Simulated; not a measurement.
Ligand exchange: C2H5F + C2H10OSi2 → C2H6O + C2H9FSi2

Gas-phase species: C2H5F `CCF`, singlet; C2H10OSi2 `C[SiH2]C[SiH2]O`, singlet; C2H6O (ethanol) `CCO`, singlet; C2H9FSi2 `C[SiH2]C[SiH2]F`, singlet. The partners trade F for OH: C–F and Si–OH bonds give way to C–OH and Si–F.

Shapes, held fixed at every level: PBE0-D4/def2-TZVP. Flexible molecules stand in one conformer, not always the lowest. Programs: an electronic-structure code. Electronic energies: no zero-point or thermal term.

| level | kind | ΔE (kJ/mol) | less CCSD(T)/CBS estimate |
| --- | --- | --- | --- |
| HF/def2-TZVPP | Hartree–Fock | -37.8 | +3.1 |
| PBE-D4/def2-TZVPP | GGA | -37.2 | +3.7 |
| r2SCAN-D4/def2-TZVPP | meta-GGA | -37.7 | +3.2 |
| B3LYP-D4/def2-TZVPP | global hybrid | -37.8 | +3.1 |
| PBE0-D4/def2-TZVPP | global hybrid | -38.0 | +2.9 |
| wB97X-V/def2-TZVPP | range-separated hybrid | -38.2 | +2.7 |
| MP2/def2-TZVPP | perturbation theory | -41.4 | -0.5 |
| CCSD(T)/CBS estimate | coupled cluster or CI | -40.9 | 0.0 |

The highest level, CCSD(T)/CBS estimate, gives ΔE = -40.9 kJ/mol; the levels span -41.4 to -37.2. The column of differences is taken from that level and isn't an error. No measured value is set beside it here. The CBS estimate extrapolates MP2 from def2-TZVPP and def2-QZVPP and adds CCSD(T) − MP2 in the triple-zeta set, cores frozen.

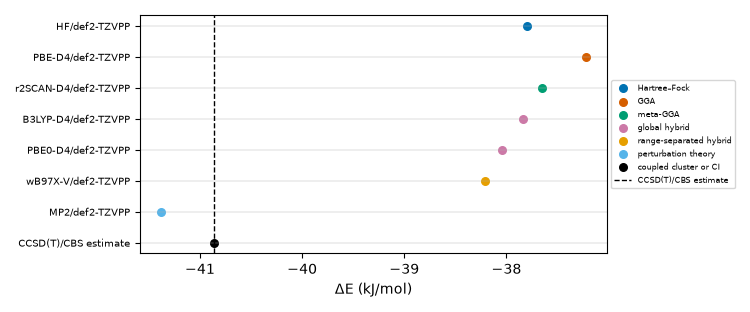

The values of the table, level by level.

Timing: 30 timed runs behind this (inputs of 8 to 15 atoms) needed 1.6 s to 15 min of wall time each (median 4 s), on 2 to 4 threads of AMD EPYC 7R13 or Arm Neoverse V1 (where recorded), plus one NVIDIA H100 GPU for 7 of the runs. Some hosts and some GPUs were shared, and the program was a development build.
